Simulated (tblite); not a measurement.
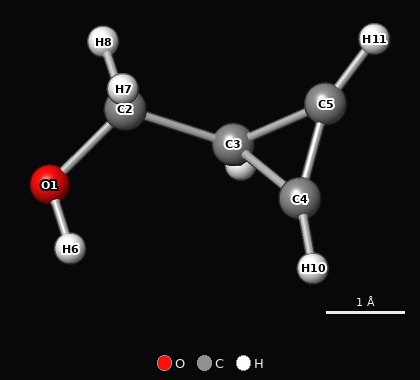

*The structure as given in the input (ball-and-stick view, seen at a tilt; atoms are numbered from 1 in the order of the input).*

Run report: C4H6O, molecular dynamics

C4H6O, SMILES OCC1C=C1, computed with GFN2-xTB Langevin dynamics, gas phase (tblite 0.8.0).

Input:
```
{"job": {"kind": "md", "xc": "GFN2-xTB", "basis": "xTB", "temperature": 200, "steps": 2000, "every": 50}, "charge": 0, "multiplicity": 1}
O     -1.951388    -0.482719     0.663513
C     -1.073027     0.378674    -0.028471
C      0.197503    -0.322991    -0.469354
C      1.413967    -0.321432     0.413561
C      1.477458     0.441586    -0.635463
H     -1.463748    -0.894509     1.385729
H     -0.815239     1.247689     0.597044
H     -1.640277     0.729084    -0.895488
H      0.005279    -1.186720    -1.102415
H      1.854320    -0.716749     1.295449
H      2.000578     1.130757    -1.250069
```

The first line tells a small driver script what to run in tblite; the rest is the geometry in Å.

Machine: 1 CPU thread, shared host.

Launch command:
```bash
OMP_NUM_THREADS=1 python <driver script> task.json out
```

What the program printed:
```
t/fs     T/K      E/eV
    0.0   175.5   -423.79190
   25.0    99.9   -423.61673
   50.0   118.5   -423.56818
   75.0   163.0   -423.65035
  100.0   131.5   -423.58633
  125.0   142.1   -423.64118
  150.0   143.3   -423.58876
  175.0   185.2   -423.65089
  200.0   190.6   -423.52726
  225.0   191.1   -423.54542
  250.0   278.1   -423.59738
  275.0   196.0   -423.52246
  300.0   247.1   -423.58846
  325.0   226.2   -423.48959
  350.0   167.5   -423.43161
  375.0   275.1   -423.49421
  400.0   203.9   -423.50711
  425.0   244.9   -423.54749
  450.0   232.9   -423.55858
  475.0   325.3   -423.54696
  500.0   166.1   -423.33643
  525.0   306.7   -423.50539
  550.0   223.2   -423.46037
  575.0   250.3   -423.49292
  600.0   212.5   -423.54594
  625.0   157.2   -423.48233
  650.0   209.9   -423.54061
  675.0   280.7   -423.59476
  700.0   255.3   -423.59278
  725.0   159.5   -423.59110
  750.0   121.3   -423.56406
  775.0    99.7   -423.56297
  800.0   182.3   -423.57291
  825.0   216.8   -423.59278
  850.0   216.8   -423.57630
  875.0   224.9   -423.61036
  900.0   158.7   -423.55359
  925.0   135.4   -423.54901
  950.0   213.0   -423.64567
  975.0   187.5   -423.58119
 1000.0   177.0   -423.56897
```

Trajectory as extended XYZ (Å, eV, eV/Å), 19 of the 41 frames kept, from step=0 to step=40:
```
11
Properties=species:S:1:pos:R:3:forces:R:3 step=0 time_fs=0.0 energy=-423.79190 temperature=175.5
O    -1.9514   -0.4827    0.6635    0.0024  -0.0029  -0.0050
C    -1.0730    0.3787   -0.0285    0.0009  -0.0005   0.0009
C     0.1975   -0.3230   -0.4694    0.0002   0.0010   0.0015
C     1.4140   -0.3214    0.4136    0.0023   0.0041   0.0000
C     1.4775    0.4416   -0.6355    0.0011  -0.0079  -0.0002
H    -1.4637   -0.8945    1.3857   -0.0030  -0.0047   0.0049
H    -0.8152    1.2477    0.5970    0.0000   0.0063  -0.0063
H    -1.6403    0.7291   -0.8955    0.0012   0.0004   0.0063
H     0.0053   -1.1867   -1.1024   -0.0028   0.0021  -0.0035
H     1.8543   -0.7167    1.2954   -0.0014  -0.0014   0.0041
H     2.0006    1.1308   -1.2501   -0.0009   0.0035  -0.0027
11
Properties=species:S:1:pos:R:3:forces:R:3 step=2 time_fs=50.0 energy=-423.56818 temperature=118.5
O    -1.9200   -0.5471    0.7478    0.2514  -1.6043   1.4690
C    -1.1211    0.2764   -0.0391   -1.9059  -0.3207  -1.4350
C     0.1379   -0.3292   -0.4937    1.1619  -0.3919   0.0708
C     1.2905   -0.3447    0.4830    0.1704   0.1161  -0.3742
C     1.3958    0.4970   -0.4983   -0.1927   0.4221  -0.6599
H    -1.3470   -1.1093    1.3387   -0.6322   0.7754  -0.6681
H    -1.0145    1.2063    0.4419    0.6668   1.3888   0.8502
H    -1.8019    0.4655   -0.8934    0.3065   0.0976  -0.1454
H     0.0448   -1.1322   -1.2230   -0.0732  -0.0376   0.1476
H     1.7053   -0.7715    1.3552    0.0681  -0.1088   0.1750
H     1.7934    1.2682   -1.1338    0.1789  -0.3368   0.5700
11
Properties=species:S:1:pos:R:3:forces:R:3 step=4 time_fs=100.0 energy=-423.58633 temperature=131.5
O    -1.8533   -0.8162    0.8407    0.1062   0.3773  -0.2362
C    -1.3108    0.1467   -0.0677   -0.5868   0.6282   0.6355
C     0.0669   -0.3453   -0.4634    0.0245   0.5522  -0.8796
C     1.1997   -0.3531    0.4935    0.1209  -0.8795   0.7113
C     1.3571    0.4655   -0.4889   -0.5390   0.3302  -0.1168
H    -1.2210   -0.8049    1.5697   -0.2270  -0.3032   0.1089
H    -1.3848    1.1496    0.4678    0.5648  -0.7353  -0.7110
H    -1.9778    0.1986   -0.9460    0.1910  -0.1443   0.3676
H    -0.0486   -1.1416   -1.2028    0.2158  -0.0304   0.1767
H     1.5537   -0.8910    1.3350    0.1688   0.0775   0.1976
H     1.9444    1.2287   -0.9232   -0.0392   0.1273  -0.2538
11
Properties=species:S:1:pos:R:3:forces:R:3 step=7 time_fs=175.0 energy=-423.65089 temperature=185.2
O    -1.8445   -1.0464    0.8330   -1.0285  -0.8469   0.6236
C    -1.2987   -0.1222   -0.0405    0.0076  -0.0546  -0.6106
C     0.0670   -0.5818   -0.4946    0.6798   1.4460   0.0685
C     1.2322   -0.4325    0.4415   -0.4184  -0.5982   0.2014
C     1.2048    0.4314   -0.5114   -0.0326  -0.3045  -0.3998
H    -1.2673   -1.2284    1.5800    0.2652   0.1557   0.0029
H    -1.2839    0.8699    0.4368    0.1988   0.0581  -0.2256
H    -1.9889   -0.1284   -0.9004    0.1136   0.2617   0.2100
H     0.0797   -1.3541   -1.2349   -0.1199  -0.4608  -0.2017
H     1.6355   -0.8657    1.3007    0.3938  -0.1934   0.6402
H     1.7761    1.1310   -1.0451   -0.0593   0.5367  -0.3089
11
Properties=species:S:1:pos:R:3:forces:R:3 step=9 time_fs=225.0 energy=-423.54542 temperature=191.1
O    -2.0267   -1.2334    0.5755    0.4329   0.5366  -0.5451
C    -1.2386   -0.1533   -0.0280   -0.5573  -1.3013   1.7532
C     0.1122   -0.6260   -0.4578    1.7790   0.0882  -0.0685
C     1.3497   -0.5054    0.4651   -1.2030   0.6911  -1.5350
C     1.2617    0.3810   -0.5016    0.4871  -0.4283  -0.4233
H    -1.6366   -1.4449    1.4345   -0.0049   0.0061  -0.2743
H    -1.1701    0.5807    0.7812    0.2020   0.4981  -0.3922
H    -1.8123    0.1996   -0.8585   -0.4333   0.2212  -0.4113
H     0.0975   -1.4607   -1.1990   -0.0375   0.6778   0.5865
H     1.8137   -0.9344    1.3092    0.1469  -0.0009   0.1976
H     1.7573    1.1418   -1.1541   -0.8120  -0.9887   1.1125
11
Properties=species:S:1:pos:R:3:forces:R:3 step=11 time_fs=275.0 energy=-423.52246 temperature=196.0
O    -2.0346   -1.3747    0.3084   -0.2838  -1.2108   0.1343
C    -1.2386   -0.2522    0.1062    0.1837   0.3492  -1.0470
C     0.1610   -0.6020   -0.4050   -0.0682   0.1785   1.0796
C     1.3873   -0.5105    0.4696    0.3550  -1.2299   1.7550
C     1.3297    0.3239   -0.4812   -0.2442   2.5365  -2.5383
H    -1.4751   -2.1509    0.4448   -0.0522   0.0833   0.1023
H    -1.2430    0.3055    1.0476    0.3024   0.4323  -0.2008
H    -1.7817    0.2617   -0.7191    0.3199   0.4218   0.5763
H     0.1568   -1.3702   -1.1351   -0.3045  -0.8637  -0.5845
H     1.9466   -0.8249    1.3186   -0.1810  -0.2363   0.0015
H     1.6698    1.1079   -1.1529   -0.0271  -0.4609   0.7218
11
Properties=species:S:1:pos:R:3:forces:R:3 step=13 time_fs=325.0 energy=-423.48959 temperature=226.2
O    -1.8725   -1.5996    0.3149   -0.9633   1.3843  -0.9604
C    -1.1370   -0.3740    0.1261   -1.0268  -1.6733  -0.1966
C     0.2327   -0.7411   -0.3843    0.0023  -0.3107  -1.1660
C     1.3639   -0.4662    0.5413    0.9075  -0.8654   1.7311
C     1.2548    0.3263   -0.4635    1.0397   2.2655  -1.0816
H    -1.3973   -2.1440    0.9025    0.8591  -0.9100   0.9614
H    -1.0434    0.1234    1.0710    0.2337   0.4215   0.8122
H    -1.8212    0.2445   -0.4599    0.4250  -0.1100  -0.5683
H     0.3597   -1.5759   -1.1228   -0.7152   0.6223   0.7261
H     1.8288   -0.7991    1.4685   -0.2777   0.2958  -0.7848
H     1.6200    1.2303   -0.9848   -0.4843  -1.1198   0.5269
11
Properties=species:S:1:pos:R:3:forces:R:3 step=16 time_fs=400.0 energy=-423.50711 temperature=203.9
O    -1.8635   -1.7119    0.2733   -1.1310   0.0633  -0.9632
C    -1.0728   -0.5887    0.2065    0.1763   1.2776   0.8395
C     0.3307   -0.8650   -0.2948    1.0572   0.2365   0.2549
C     1.5494   -0.5725    0.5905   -1.4125   0.0302  -0.6678
C     1.2892    0.2872   -0.3276    0.1044   0.6943  -0.9161
H    -1.6087   -2.2330    1.0011    0.5228  -1.0398   1.2091
H    -0.9763   -0.0531    1.2051   -0.0347  -0.5913  -0.4835
H    -1.6710    0.1342   -0.3771    0.5281  -0.2354  -0.4524
H     0.5075   -1.7031   -0.9703   -0.6372   0.2776  -0.1563
H     2.0908   -0.8357    1.4120    0.9154  -0.6196   1.4340
H     1.5512    1.2023   -0.8057   -0.0889  -0.0934  -0.0982
11
Properties=species:S:1:pos:R:3:forces:R:3 step=18 time_fs=450.0 energy=-423.55858 temperature=232.9
O    -1.7756   -1.8043    0.3491    0.5762   0.3211   0.2408
C    -1.0341   -0.5889    0.2845   -0.2386  -0.4659  -1.3304
C     0.3238   -0.8695   -0.3416    1.8438   0.9974   0.6436
C     1.5646   -0.8511    0.5859   -1.4555   1.6220  -2.6225
C     1.4551    0.1773   -0.2352   -0.8405  -1.3385   0.8471
H    -1.0942   -2.4209    0.6389   -0.3828  -0.4574   0.0812
H    -0.9794   -0.1189    1.2572    0.2319   0.1352   0.3641
H    -1.5857    0.0547   -0.4006   -0.2779   0.2150   0.0541
H     0.3034   -1.4494   -1.2802   -0.0710   0.0120   0.7529
H     2.0503   -1.2652    1.3924    0.6128  -0.7600   0.8979
H     1.7668    1.1353   -0.5906    0.0017  -0.2809   0.0711
11
Properties=species:S:1:pos:R:3:forces:R:3 step=20 time_fs=500.0 energy=-423.33643 temperature=166.1
O    -1.6653   -1.8571    0.4578    2.4412   0.4912   0.2073
C    -0.8989   -0.6265    0.2134   -2.8788   0.3872   0.6762
C     0.4104   -0.8074   -0.3723    1.7050  -0.9049  -1.1446
C     1.6900   -1.0613    0.3840   -0.8515  -1.0902   1.2687
C     1.5881    0.1066   -0.1085   -0.7033   1.6212  -0.9988
H    -0.9403   -2.4625    0.7630   -1.2003   0.2866  -0.2332
H    -0.7540   -0.0722    1.1519   -0.5048   0.0164   0.1497
H    -1.5862   -0.0542   -0.4791    0.6504  -0.3031   0.7132
H     0.3254   -1.4013   -1.2624    0.2142   0.1524  -0.9646
H     1.9838   -1.7303    1.1222    0.8754  -0.6078   0.4682
H     1.8875    1.1134   -0.2524    0.2524  -0.0489  -0.1422
11
Properties=species:S:1:pos:R:3:forces:R:3 step=22 time_fs=550.0 energy=-423.46037 temperature=223.2
O    -1.4649   -1.9214    0.5155   -0.4068  -0.4450   0.4865
C    -0.8605   -0.7001    0.2924    1.2103   0.3411  -1.9335
C     0.5094   -0.8400   -0.4497    0.5040   1.3674   0.5094
C     1.7687   -1.1933    0.3083   -0.3888  -0.8116   0.3247
C     1.6872    0.0711    0.0234   -0.7034  -0.6018  -0.1842
H    -1.1438   -2.2618    1.3396    0.2782  -0.5569   0.5776
H    -0.6832   -0.0324    1.1259   -0.3375  -0.1393   0.6373
H    -1.5618   -0.2642   -0.4104   -0.0544   0.7326  -0.1961
H     0.3928   -0.9778   -1.5322    0.2518  -0.3522   0.5144
H     2.1887   -2.0308    0.8704   -0.1264   0.7387  -0.6202
H     2.1156    1.0505    0.0744   -0.2270  -0.2730  -0.1160
11
Properties=species:S:1:pos:R:3:forces:R:3 step=24 time_fs=600.0 energy=-423.54594 temperature=212.5
O    -1.2728   -1.9846    0.6436    0.7670   1.0201  -0.5743
C    -0.7146   -0.6881    0.3527   -0.3316   0.4664  -0.2186
C     0.5543   -0.6831   -0.4867   -0.8786  -1.5808   0.0322
C     1.8267   -1.2026    0.1618    0.4434   0.7630   0.2937
C     1.6855    0.0998   -0.0169    1.3642  -0.5027   0.4717
H    -0.5292   -2.5914    0.5165   -0.2984  -0.0466   0.1397
H    -0.4565   -0.1544    1.2758   -0.1317  -0.2727   0.3664
H    -1.4425   -0.0211   -0.1617   -0.1200  -0.7828   0.2189
H     0.4069   -0.9023   -1.5381   -0.0890   0.1025  -0.1674
H     2.4056   -2.0557    0.5623   -0.7831   1.0914  -0.5849
H     2.0379    1.1057    0.0618    0.0577  -0.2578   0.0226
11
Properties=species:S:1:pos:R:3:forces:R:3 step=27 time_fs=675.0 energy=-423.59476 temperature=280.7
O    -1.2574   -1.8416    0.8329    0.1340  -0.2131  -0.5992
C    -0.6859   -0.5846    0.5564    0.7260   0.8635   0.8272
C     0.4012   -0.6589   -0.4760   -1.2192  -0.1528  -1.3491
C     1.7408   -1.1109   -0.0799    0.9155   0.4846  -0.5062
C     1.6434    0.1546   -0.4163    0.2082  -0.4053   0.5221
H    -1.0148   -2.4403    0.0923   -0.2755   0.4516   0.5909
H    -0.2020   -0.1765    1.4983   -0.6704  -0.4821  -0.5841
H    -1.4089    0.1647    0.2070   -0.4420  -0.2513   0.2069
H    -0.0099   -0.8659   -1.4997    0.3092  -0.1679   0.6931
H     2.3071   -1.9772    0.1572    0.1234   0.1173   0.0951
H     1.9772    1.1568   -0.5519    0.1908  -0.2444   0.1032
11
Properties=species:S:1:pos:R:3:forces:R:3 step=29 time_fs=725.0 energy=-423.59110 temperature=159.5
O    -1.4133   -1.7595    0.9494    0.3243   0.2171   0.3792
C    -0.6641   -0.5869    0.6885    0.1589   0.4434  -0.5125
C     0.3087   -0.7313   -0.4942    0.5501  -0.4762   0.2183
C     1.8167   -0.9937   -0.2986    0.0359  -1.0882  -0.1509
C     1.4894    0.1995   -0.6740   -0.5890  -0.0348  -0.2992
H    -1.9733   -2.0183    0.2073    0.2346   0.3069  -0.0982
H    -0.0992   -0.2995    1.5849   -0.1774  -0.4577   0.0317
H    -1.3379    0.2784    0.4808    0.0558  -0.3914  -0.0360
H    -0.2233   -1.2165   -1.3455    0.6186   0.5387   0.2722
H     2.6315   -1.7283   -0.1860   -1.0950   0.7420   0.1573
H     1.8051    1.1605   -0.9894   -0.1167   0.2002   0.0381
11
Properties=species:S:1:pos:R:3:forces:R:3 step=31 time_fs=775.0 energy=-423.56297 temperature=99.7
O    -1.5505   -1.5795    0.9075    0.0996  -0.1785   0.6936
C    -0.6890   -0.5067    0.6124    0.1030  -0.4111  -0.6743
C     0.1579   -0.7706   -0.6205    2.5335   1.1518   1.6769
C     1.6826   -0.9905   -0.3949   -0.5087  -1.5471  -0.1172
C     1.3382    0.1602   -0.8650   -0.5521  -0.1397  -0.0683
H    -2.1256   -1.8015    0.1705    0.1086   0.2218  -0.2254
H    -0.0274   -0.3345    1.4528   -0.0517  -0.2045   0.3948
H    -1.2509    0.3972    0.4439   -0.5883   0.6528  -0.0090
H    -0.3891   -1.1366   -1.4249   -0.5202  -0.8458  -1.3481
H     2.3995   -1.7694   -0.0973   -0.7357   0.9780  -0.2940
H     1.5961    1.1173   -1.2232    0.1119   0.3222  -0.0289
11
Properties=species:S:1:pos:R:3:forces:R:3 step=33 time_fs=825.0 energy=-423.59278 temperature=216.8
O    -1.5801   -1.5266    0.7726   -0.0896  -0.3356  -0.1045
C    -0.8174   -0.3889    0.4514   -0.2957   0.5073   0.0500
C     0.0917   -0.6394   -0.7057   -0.0459  -0.7834  -2.0211
C     1.5148   -1.0839   -0.5438    0.7996  -1.6320   0.3727
C     1.3740    0.1268   -0.9537   -0.9380   0.2385   0.2394
H    -1.8305   -1.9815   -0.0559    0.1520   0.3569   0.4639
H    -0.1973   -0.0947    1.3005   -0.1248  -0.2816   0.3288
H    -1.5061    0.4731    0.2711    0.2160  -0.3181  -0.1978
H    -0.4503   -1.0793   -1.6306    0.5560   0.8117   1.2278
H     2.1748   -1.9390   -0.3650   -0.6496   0.8086  -0.0335
H     1.6873    1.1072   -1.1116    0.4200   0.6278  -0.3258
11
Properties=species:S:1:pos:R:3:forces:R:3 step=36 time_fs=900.0 energy=-423.55359 temperature=158.7
O    -1.6378   -1.5215    0.5651   -0.3153  -0.2262   0.1102
C    -0.9867   -0.3369    0.1565    0.5258   0.0914   0.0927
C     0.0712   -0.6433   -0.9588    0.1750   0.7413   1.5572
C     1.4059   -1.2668   -0.6525    0.5731  -1.2986   0.4248
C     1.4543   -0.0138   -0.9637   -0.5281  -0.0717  -0.2932
H    -2.0638   -2.0276   -0.1492    0.3475   0.5629   0.0020
H    -0.5473    0.0312    1.1447   -0.1975  -0.2657  -1.4060
H    -1.7272    0.4361   -0.2112    0.5877  -0.6409   0.2130
H    -0.3900   -0.8540   -1.8967   -0.3535  -0.2142  -0.5838
H     1.9831   -2.1655   -0.3806   -0.8610   0.8940  -0.2175
H     2.0342    0.8092   -1.2719    0.0461   0.4277   0.1007
11
Properties=species:S:1:pos:R:3:forces:R:3 step=38 time_fs=950.0 energy=-423.64567 temperature=213.0
O    -1.7481   -1.3974    0.5318   -0.3526  -0.5705   0.0123
C    -0.9945   -0.2669    0.1525   -1.0485  -0.0786  -0.2182
C    -0.0499   -0.6571   -0.9296    0.5805  -0.3658  -1.0761
C     1.2196   -1.3571   -0.5617    0.7789  -0.5581   0.7137
C     1.3528   -0.1114   -0.9037   -0.0241  -0.0504  -0.5165
H    -1.9675   -1.8893   -0.2818    0.0373   0.2309   0.4562
H    -0.4723    0.0673    1.0567   -0.1464   0.1124  -0.2618
H    -1.7216    0.4885   -0.2266    0.4380   0.1008   0.3011
H    -0.5006   -0.9959   -1.9062    0.1425   0.6255   0.8900
H     1.6692   -2.2508   -0.1334   -0.4095   0.6390  -0.4149
H     1.9320    0.7394   -1.1725    0.0038  -0.0851   0.1143
11
Properties=species:S:1:pos:R:3:forces:R:3 step=40 time_fs=1000.0 energy=-423.56897 temperature=177.0
O    -2.0088   -1.3305    0.4831    0.1569  -0.0789   0.0135
C    -1.1421   -0.2539    0.1863    0.7150  -0.4220   0.0732
C    -0.0720   -0.6938   -0.8093   -0.4834   0.2408  -0.1891
C     1.2033   -1.3688   -0.3481   -0.4328   2.8153  -0.8824
C     1.2947   -0.1265   -0.8407    0.6644  -1.9413   1.0531
H    -2.0215   -1.8765   -0.3121   -0.1861  -0.0917   0.1168
H    -0.6097    0.0514    1.0794   -0.0960  -0.0421   0.6076
H    -1.7473    0.5841   -0.1256   -0.1475   0.4795  -0.5515
H    -0.5155   -0.9365   -1.7681   -0.0899  -0.4564  -0.2227
H     1.5929   -2.1145    0.2778    0.1545  -0.4898  -0.0336
H     1.9532    0.6643   -1.1197   -0.2551  -0.0134   0.0153
```

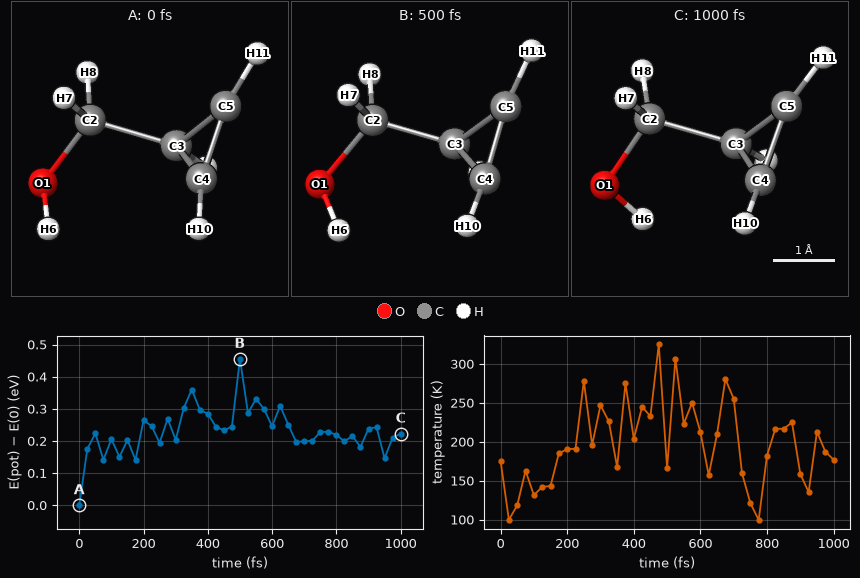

*Frames of the molecular dynamics (ball-and-stick, seen at a tilt) above the curves, on which the letters mark them.*

The trajectory kept here has 41 frames over 1000 fs. The temperature starts at 176 K, ranges from 100 to 325 K and averages 198 K over the second half. The potential energy ends 0.223 eV above its first value. After an unweighted best fit of the last frame on the first, the root-mean-square displacement is 0.31 Å, and H6 has moved furthest (0.83 Å).

Results in brief:

```tsv
quantity	value
outcome	finished
mean temperature over the second half	198 K
trajectory	41 frames kept, 1000 fs
wall time	18 s
peak memory	0.18 GiB
```

Hardware used: one thread of Intel Xeon at 2.5 GHz. The machine was shared with other jobs.
